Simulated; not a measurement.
**CH5Al: molecular dynamics (part 1 of 3)**

- system: CH5Al
- method: RKS CAM-B3LYP/def2-SVP

It belongs to a series of runs on one base structure; here: dynamics from the highest image of the converged band.

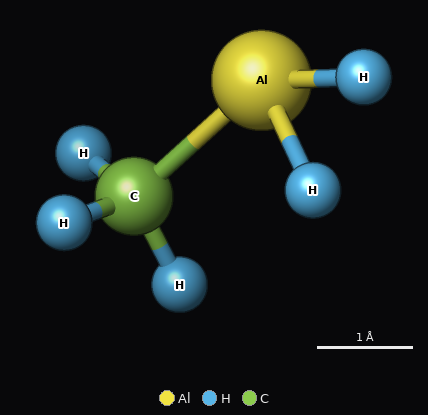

Figure 1. The input geometry (ball-and-stick view, seen at a tilt). Sticks mark near contacts. Bond lengths as drawn: Al–C 1.96 Å, Al–H 1.58 to 1.81 Å and C–H 1.10 Å.

### Input file
```yaml
crystal:
  periodic: [false, false, false]
  atoms:
    - { symbol: Al, position_ang: [0.44629, 0.024021, -0.663403] }
    - { symbol: H, position_ang: [0.348708, -0.029176, 1.1428] }
    - { symbol: H, position_ang: [1.50047, 0.004867, 0.517399] }
    - { symbol: C, position_ang: [-1.500268, 0.003814, -0.923966] }
    - { symbol: H, position_ang: [-1.93317, -0.90323, -0.475539] }
    - { symbol: H, position_ang: [-1.960748, 0.865841, -0.418133] }
    - { symbol: H, position_ang: [-1.767783, 0.033866, -1.988758] }
basis:
  gaussian: { orbitals: def2-SVP }
hamiltonian:
  xc: cam_b3lyp
md:
  timestep: 0.5
  n_steps: 200
  ensemble: nve
  temperature: 300.0
  initial_velocities: maxwell_boltzmann
  seed: 9334
```

Machine: 1 thread of Arm Neoverse V2, 24 GiB of memory available, shared host.

Run as:
```bash
dft run input.yaml --threads 1 --pin off --max-ram 2048MiB --backend cpu --events-out ev --progress --plain --runs-dir out
```

### Log
```
Engine: dft, aarch64-unknown-linux-gnu
Functional definition: CAM-B3LYP
  parameter alpha = 0.19
  parameter beta = 0.46
  parameter omega = 0.33/bohr
  parameter ac = 0.81
  exchange = (1 - alpha - beta)*b88_x + beta*b88_x_sr(omega) + alpha*exact_x + beta*exact_x_lr(omega)
  correlation = (1 - ac)*vwn5_c + ac*lyp_c
611 factors; integrals over basis functions are off by at most 4.4e-4 eV
233 factors; integrals over basis functions are off by at most 1.9e-6 eV
mean field evaluation 1: about -7704.7977 eV, gradient 3.7e1 eV
mean field evaluation 2: about -7704.8710 eV, gradient 3.5e1 eV
mean field evaluation 4: about -7708.3502 eV, gradient 9.6e-1 eV
mean field evaluation 8: about -7708.3537 eV, gradient 3.6e-3 eV
mean field -7708.35370005 eV, -283.2767735670 hartree, gradient 4.7e-5 eV, S^2 0.000000; 0 other end points of the search recorded, 0 dependent functions left out
the calculation of the forces begins
reference -7708.35380717 eV, -283.2767775037 hartree; 12, 12 occupied and 45, 45 virtual orbitals, 611 factors
md step     0: t =     0.00 fs  T =   300.0 K  F+E_penalty+E_count = -7708.35370005 eV  E_kin = 0.193890 eV  conserved = -7708.15981005 eV  (23 SCF iters)
these checks for a lower state are left out or cut short: starts, cluster_reference, orbital_swaps, neighbouring_geometries, increment
611 factors; integrals over basis functions are off by at most 4.5e-4 eV
233 factors; integrals over basis functions are off by at most 2.0e-6 eV
mean field evaluation 16: about -7708.3491 eV, gradient 1.6e-2 eV
mean field -7708.34906052 eV, -283.2766030676 hartree, gradient 1.6e-5 eV, S^2 0.000000; 0 other end points of the search recorded, 0 dependent functions left out
the calculation of the forces begins
reference -7708.34916757 eV, -283.2766070014 hartree; 12, 12 occupied and 45, 45 virtual orbitals, 611 factors
md step     1: t =     0.50 fs  T =   292.9 K  F+E_penalty+E_count = -7708.34906052 eV  E_kin = 0.189333 eV  conserved = -7708.15972800 eV  (25 SCF iters)
[... from here on the SCF iterations and repeated set-up lines of each step are left out, up to the last step ...]
md step     2: t =     1.00 fs  T =   273.4 K  F+E_penalty+E_count = -7708.33623078 eV  E_kin = 0.176685 eV  conserved = -7708.15954536 eV  (26 SCF iters)
md step     3: t =     1.50 fs  T =   245.6 K  F+E_penalty+E_count = -7708.31803675 eV  E_kin = 0.158718 eV  conserved = -7708.15931888 eV  (25 SCF iters)
md step     4: t =     2.00 fs  T =   215.0 K  F+E_penalty+E_count = -7708.29803284 eV  E_kin = 0.138928 eV  conserved = -7708.15910529 eV  (25 SCF iters)
md step     5: t =     2.50 fs  T =   186.7 K  F+E_penalty+E_count = -7708.27959866 eV  E_kin = 0.120649 eV  conserved = -7708.15894931 eV  (26 SCF iters)
md step     6: t =     3.00 fs  T =   164.5 K  F+E_penalty+E_count = -7708.26521328 eV  E_kin = 0.106335 eV  conserved = -7708.15887859 eV  (27 SCF iters)
md step     7: t =     3.50 fs  T =   150.2 K  F+E_penalty+E_count = -7708.25600348 eV  E_kin = 0.097102 eV  conserved = -7708.15890165 eV  (27 SCF iters)
md step     8: t =     4.00 fs  T =   143.3 K  F+E_penalty+E_count = -7708.25160643 eV  E_kin = 0.092599 eV  conserved = -7708.15900709 eV  (27 SCF iters)
md step     9: t =     4.50 fs  T =   141.1 K  F+E_penalty+E_count = -7708.25036050 eV  E_kin = 0.091197 eV  conserved = -7708.15916375 eV  (25 SCF iters)
md step    10: t =     5.00 fs  T =   140.0 K  F+E_penalty+E_count = -7708.24981617 eV  E_kin = 0.090493 eV  conserved = -7708.15932339 eV  (25 SCF iters)
md step    11: t =     5.50 fs  T =   136.3 K  F+E_penalty+E_count = -7708.24751221 eV  E_kin = 0.088083 eV  conserved = -7708.15942888 eV  (25 SCF iters)
md step    12: t =     6.00 fs  T =   127.6 K  F+E_penalty+E_count = -7708.24187394 eV  E_kin = 0.082444 eV  conserved = -7708.15943044 eV  (26 SCF iters)
md step    13: t =     6.50 fs  T =   114.0 K  F+E_penalty+E_count = -7708.23297219 eV  E_kin = 0.073664 eV  conserved = -7708.15930789 eV  (25 SCF iters)
md step    14: t =     7.00 fs  T =    98.6 K  F+E_penalty+E_count = -7708.22280153 eV  E_kin = 0.063712 eV  conserved = -7708.15908983 eV  (25 SCF iters)
md step    15: t =     7.50 fs  T =    86.6 K  F+E_penalty+E_count = -7708.21480250 eV  E_kin = 0.055948 eV  conserved = -7708.15885438 eV  (26 SCF iters)
md step    16: t =     8.00 fs  T =    83.5 K  F+E_penalty+E_count = -7708.21264113 eV  E_kin = 0.053940 eV  conserved = -7708.15870110 eV  (24 SCF iters)
md step    17: t =     8.50 fs  T =    92.8 K  F+E_penalty+E_count = -7708.21868507 eV  E_kin = 0.059982 eV  conserved = -7708.15870282 eV  (25 SCF iters)
md step    18: t =     9.00 fs  T =   114.6 K  F+E_penalty+E_count = -7708.23290091 eV  E_kin = 0.074035 eV  conserved = -7708.15886572 eV  (25 SCF iters)
md step    19: t =     9.50 fs  T =   144.9 K  F+E_penalty+E_count = -7708.25276171 eV  E_kin = 0.093636 eV  conserved = -7708.15912572 eV  (25 SCF iters)
md step    20: t =    10.00 fs  T =   177.7 K  F+E_penalty+E_count = -7708.27421897 eV  E_kin = 0.114836 eV  conserved = -7708.15938293 eV  (26 SCF iters)
md step    21: t =    10.50 fs  T =   206.8 K  F+E_penalty+E_count = -7708.29323091 eV  E_kin = 0.133682 eV  conserved = -7708.15954911 eV  (25 SCF iters)
md step    22: t =    11.00 fs  T =   228.3 K  F+E_penalty+E_count = -7708.30713755 eV  E_kin = 0.147558 eV  conserved = -7708.15957910 eV  (25 SCF iters)
md step    23: t =    11.50 fs  T =   241.2 K  F+E_penalty+E_count = -7708.31539206 eV  E_kin = 0.155916 eV  conserved = -7708.15947595 eV  (26 SCF iters)
md step    24: t =    12.00 fs  T =   248.0 K  F+E_penalty+E_count = -7708.31955021 eV  E_kin = 0.160274 eV  conserved = -7708.15927657 eV  (25 SCF iters)
md step    25: t =    12.50 fs  T =   253.3 K  F+E_penalty+E_count = -7708.32271771 eV  E_kin = 0.163686 eV  conserved = -7708.15903204 eV  (24 SCF iters)
md step    26: t =    13.00 fs  T =   263.0 K  F+E_penalty+E_count = -7708.32875509 eV  E_kin = 0.169963 eV  conserved = -7708.15879192 eV  (24 SCF iters)
md step    27: t =    13.50 fs  T =   283.0 K  F+E_penalty+E_count = -7708.34149153 eV  E_kin = 0.182896 eV  conserved = -7708.15859599 eV  (25 SCF iters)
md step    28: t =    14.00 fs  T =   318.1 K  F+E_penalty+E_count = -7708.36409255 eV  E_kin = 0.205619 eV  conserved = -7708.15847319 eV  (25 SCF iters)
md step    29: t =    14.50 fs  T =   371.6 K  F+E_penalty+E_count = -7708.39861654 eV  E_kin = 0.240169 eV  conserved = -7708.15844734 eV  (25 SCF iters)
md step    30: t =    15.00 fs  T =   444.3 K  F+E_penalty+E_count = -7708.44569091 eV  E_kin = 0.287139 eV  conserved = -7708.15855143 eV  (25 SCF iters)
md step    31: t =    15.50 fs  T =   534.2 K  F+E_penalty+E_count = -7708.50411246 eV  E_kin = 0.345260 eV  conserved = -7708.15885287 eV  (25 SCF iters)
md step    32: t =    16.00 fs  T =   635.2 K  F+E_penalty+E_count = -7708.57002950 eV  E_kin = 0.410546 eV  conserved = -7708.15948349 eV  (25 SCF iters)
md step    33: t =    16.50 fs  T =   734.6 K  F+E_penalty+E_count = -7708.63536398 eV  E_kin = 0.474742 eV  conserved = -7708.16062226 eV  (25 SCF iters)
md step    34: t =    17.00 fs  T =   810.2 K  F+E_penalty+E_count = -7708.68593156 eV  E_kin = 0.523640 eV  conserved = -7708.16229119 eV  (25 SCF iters)
md step    35: t =    17.50 fs  T =   833.7 K  F+E_penalty+E_count = -7708.70257565 eV  E_kin = 0.538811 eV  conserved = -7708.16376433 eV  (25 SCF iters)
md step    36: t =    18.00 fs  T =   789.7 K  F+E_penalty+E_count = -7708.67345336 eV  E_kin = 0.510413 eV  conserved = -7708.16303991 eV  (24 SCF iters)
md step    37: t =    18.50 fs  T =   716.8 K  F+E_penalty+E_count = -7708.62189291 eV  E_kin = 0.463284 eV  conserved = -7708.15860870 eV  (24 SCF iters)
md step    38: t =    19.00 fs  T =   721.0 K  F+E_penalty+E_count = -7708.62021453 eV  E_kin = 0.466002 eV  conserved = -7708.15421273 eV  (23 SCF iters)
md step    39: t =    19.50 fs  T =   890.2 K  F+E_penalty+E_count = -7708.73152109 eV  E_kin = 0.575315 eV  conserved = -7708.15620610 eV  (24 SCF iters)
md step    40: t =    20.00 fs  T =  1182.5 K  F+E_penalty+E_count = -7708.92658696 eV  E_kin = 0.764267 eV  conserved = -7708.16231989 eV  (24 SCF iters)
md step    41: t =    20.50 fs  T =  1466.6 K  F+E_penalty+E_count = -7709.11370950 eV  E_kin = 0.947881 eV  conserved = -7708.16582846 eV  (23 SCF iters)
md step    42: t =    21.00 fs  T =  1650.0 K  F+E_penalty+E_count = -7709.23185559 eV  E_kin = 1.066368 eV  conserved = -7708.16548747 eV  (23 SCF iters)
md step    43: t =    21.50 fs  T =  1722.6 K  F+E_penalty+E_count = -7709.27676921 eV  E_kin = 1.113309 eV  conserved = -7708.16345976 eV  (23 SCF iters)
md step    44: t =    22.00 fs  T =  1721.5 K  F+E_penalty+E_count = -7709.27393825 eV  E_kin = 1.112581 eV  conserved = -7708.16135721 eV  (23 SCF iters)
md step    45: t =    22.50 fs  T =  1692.7 K  F+E_penalty+E_count = -7709.25367517 eV  E_kin = 1.093978 eV  conserved = -7708.15969732 eV  (24 SCF iters)
md step    46: t =    23.00 fs  T =  1675.4 K  F+E_penalty+E_count = -7709.24132824 eV  E_kin = 1.082816 eV  conserved = -7708.15851265 eV  (24 SCF iters)
md step    47: t =    23.50 fs  T =  1698.4 K  F+E_penalty+E_count = -7709.25546166 eV  E_kin = 1.097680 eV  conserved = -7708.15778148 eV  (24 SCF iters)
md step    48: t =    24.00 fs  T =  1779.3 K  F+E_penalty+E_count = -7709.30753141 eV  E_kin = 1.149933 eV  conserved = -7708.15759871 eV  (24 SCF iters)
md step    49: t =    24.50 fs  T =  1921.6 K  F+E_penalty+E_count = -7709.40019261 eV  E_kin = 1.241960 eV  conserved = -7708.15823302 eV  (24 SCF iters)
md step    50: t =    25.00 fs  T =  2109.3 K  F+E_penalty+E_count = -7709.52333634 eV  E_kin = 1.363238 eV  conserved = -7708.16009836 eV  (24 SCF iters)
md step    51: t =    25.50 fs  T =  2298.0 K  F+E_penalty+E_count = -7709.64863911 eV  E_kin = 1.485168 eV  conserved = -7708.16347102 eV  (24 SCF iters)
md step    52: t =    26.00 fs  T =  2414.1 K  F+E_penalty+E_count = -7709.72775692 eV  E_kin = 1.560219 eV  conserved = -7708.16753754 eV  (24 SCF iters)
md step    53: t =    26.50 fs  T =  2383.1 K  F+E_penalty+E_count = -7709.70899729 eV  E_kin = 1.540222 eV  conserved = -7708.16877494 eV  (24 SCF iters)
md step    54: t =    27.00 fs  T =  2212.1 K  F+E_penalty+E_count = -7709.59199198 eV  E_kin = 1.429683 eV  conserved = -7708.16230854 eV  (23 SCF iters)
md step    55: t =    27.50 fs  T =  2062.3 K  F+E_penalty+E_count = -7709.48572494 eV  E_kin = 1.332863 eV  conserved = -7708.15286203 eV  (23 SCF iters)
md step    56: t =    28.00 fs  T =  2118.4 K  F+E_penalty+E_count = -7709.52432929 eV  E_kin = 1.369139 eV  conserved = -7708.15519024 eV  (23 SCF iters)
md step    57: t =    28.50 fs  T =  2336.9 K  F+E_penalty+E_count = -7709.67565915 eV  E_kin = 1.510355 eV  conserved = -7708.16530423 eV  (23 SCF iters)
md step    58: t =    29.00 fs  T =  2509.2 K  F+E_penalty+E_count = -7709.79086978 eV  E_kin = 1.621727 eV  conserved = -7708.16914263 eV  (23 SCF iters)
md step    59: t =    29.50 fs  T =  2521.4 K  F+E_penalty+E_count = -7709.79599819 eV  E_kin = 1.629593 eV  conserved = -7708.16640503 eV  (23 SCF iters)
md step    60: t =    30.00 fs  T =  2405.7 K  F+E_penalty+E_count = -7709.71701706 eV  E_kin = 1.554829 eV  conserved = -7708.16218786 eV  (23 SCF iters)
md step    61: t =    30.50 fs  T =  2247.9 K  F+E_penalty+E_count = -7709.61181838 eV  E_kin = 1.452786 eV  conserved = -7708.15903220 eV  (23 SCF iters)
md step    62: t =    31.00 fs  T =  2120.6 K  F+E_penalty+E_count = -7709.52786551 eV  E_kin = 1.370559 eV  conserved = -7708.15730642 eV  (23 SCF iters)
md step    63: t =    31.50 fs  T =  2066.8 K  F+E_penalty+E_count = -7709.49248066 eV  E_kin = 1.335755 eV  conserved = -7708.15672567 eV  (23 SCF iters)
md step    64: t =    32.00 fs  T =  2101.4 K  F+E_penalty+E_count = -7709.51518158 eV  E_kin = 1.358122 eV  conserved = -7708.15705915 eV  (23 SCF iters)
md step    65: t =    32.50 fs  T =  2216.0 K  F+E_penalty+E_count = -7709.59056770 eV  E_kin = 1.432233 eV  conserved = -7708.15833498 eV  (23 SCF iters)
md step    66: t =    33.00 fs  T =  2378.6 K  F+E_penalty+E_count = -7709.69808026 eV  E_kin = 1.537261 eV  conserved = -7708.16081889 eV  (23 SCF iters)
md step    67: t =    33.50 fs  T =  2529.0 K  F+E_penalty+E_count = -7709.79916911 eV  E_kin = 1.634520 eV  conserved = -7708.16464870 eV  (22 SCF iters)
md step    68: t =    34.00 fs  T =  2583.4 K  F+E_penalty+E_count = -7709.83832343 eV  E_kin = 1.669657 eV  conserved = -7708.16866604 eV  (23 SCF iters)
md step    69: t =    34.50 fs  T =  2471.2 K  F+E_penalty+E_count = -7709.76582185 eV  E_kin = 1.597154 eV  conserved = -7708.16866753 eV  (23 SCF iters)
md step    70: t =    35.00 fs  T =  2230.1 K  F+E_penalty+E_count = -7709.60140039 eV  E_kin = 1.441310 eV  conserved = -7708.16009024 eV  (23 SCF iters)
md step    71: t =    35.50 fs  T =  2061.1 K  F+E_penalty+E_count = -7709.48303982 eV  E_kin = 1.332082 eV  conserved = -7708.15095822 eV  (23 SCF iters)
md step    72: t =    36.00 fs  T =  2139.4 K  F+E_penalty+E_count = -7709.53880636 eV  E_kin = 1.382721 eV  conserved = -7708.15608502 eV  (22 SCF iters)
md step    73: t =    36.50 fs  T =  2370.0 K  F+E_penalty+E_count = -7709.69829801 eV  E_kin = 1.531752 eV  conserved = -7708.16654572 eV  (23 SCF iters)
md step    74: t =    37.00 fs  T =  2529.0 K  F+E_penalty+E_count = -7709.80357580 eV  E_kin = 1.634469 eV  conserved = -7708.16910697 eV  (23 SCF iters)
md step    75: t =    37.50 fs  T =  2523.7 K  F+E_penalty+E_count = -7709.79685619 eV  E_kin = 1.631054 eV  conserved = -7708.16580177 eV  (23 SCF iters)
md step    76: t =    38.00 fs  T =  2401.1 K  F+E_penalty+E_count = -7709.71359944 eV  E_kin = 1.551843 eV  conserved = -7708.16175640 eV  (23 SCF iters)
md step    77: t =    38.50 fs  T =  2245.9 K  F+E_penalty+E_count = -7709.61046347 eV  E_kin = 1.451513 eV  conserved = -7708.15895052 eV  (22 SCF iters)
md step    78: t =    39.00 fs  T =  2124.2 K  F+E_penalty+E_count = -7709.53030022 eV  E_kin = 1.372848 eV  conserved = -7708.15745194 eV  (23 SCF iters)
md step    79: t =    39.50 fs  T =  2073.7 K  F+E_penalty+E_count = -7709.49717039 eV  E_kin = 1.340243 eV  conserved = -7708.15692699 eV  (24 SCF iters)
md step    80: t =    40.00 fs  T =  2108.1 K  F+E_penalty+E_count = -7709.51968358 eV  E_kin = 1.362444 eV  conserved = -7708.15723957 eV  (23 SCF iters)
md step    81: t =    40.50 fs  T =  2218.8 K  F+E_penalty+E_count = -7709.59260969 eV  E_kin = 1.434029 eV  conserved = -7708.15858081 eV  (22 SCF iters)
md step    82: t =    41.00 fs  T =  2372.0 K  F+E_penalty+E_count = -7709.69438622 eV  E_kin = 1.533050 eV  conserved = -7708.16133620 eV  (23 SCF iters)
md step    83: t =    41.50 fs  T =  2502.7 K  F+E_penalty+E_count = -7709.78298729 eV  E_kin = 1.617523 eV  conserved = -7708.16546388 eV  (23 SCF iters)
md step    84: t =    42.00 fs  T =  2524.6 K  F+E_penalty+E_count = -7709.80060374 eV  E_kin = 1.631673 eV  conserved = -7708.16893070 eV  (22 SCF iters)
md step    85: t =    42.50 fs  T =  2387.6 K  F+E_penalty+E_count = -7709.70954823 eV  E_kin = 1.543076 eV  conserved = -7708.16647260 eV  (22 SCF iters)
md step    86: t =    43.00 fs  T =  2181.6 K  F+E_penalty+E_count = -7709.56606700 eV  E_kin = 1.409962 eV  conserved = -7708.15610451 eV  (24 SCF iters)
md step    87: t =    43.50 fs  T =  2127.3 K  F+E_penalty+E_count = -7709.52619514 eV  E_kin = 1.374843 eV  conserved = -7708.15135220 eV  (23 SCF iters)
md step    88: t =    44.00 fs  T =  2311.7 K  F+E_penalty+E_count = -7709.65481547 eV  E_kin = 1.494037 eV  conserved = -7708.16077838 eV  (23 SCF iters)
md step    89: t =    44.50 fs  T =  2553.5 K  F+E_penalty+E_count = -7709.81953077 eV  E_kin = 1.650359 eV  conserved = -7708.16917204 eV  (23 SCF iters)
md step    90: t =    45.00 fs  T =  2654.8 K  F+E_penalty+E_count = -7709.88463136 eV  E_kin = 1.715825 eV  conserved = -7708.16880653 eV  (23 SCF iters)
```

The CAM-B3LYP/def2-SVP dynamics run behind this (7 atoms in its input) needed 3.3 min (wall time) on one thread of Arm Neoverse V2. The machine was shared with other jobs. The program was a development build.
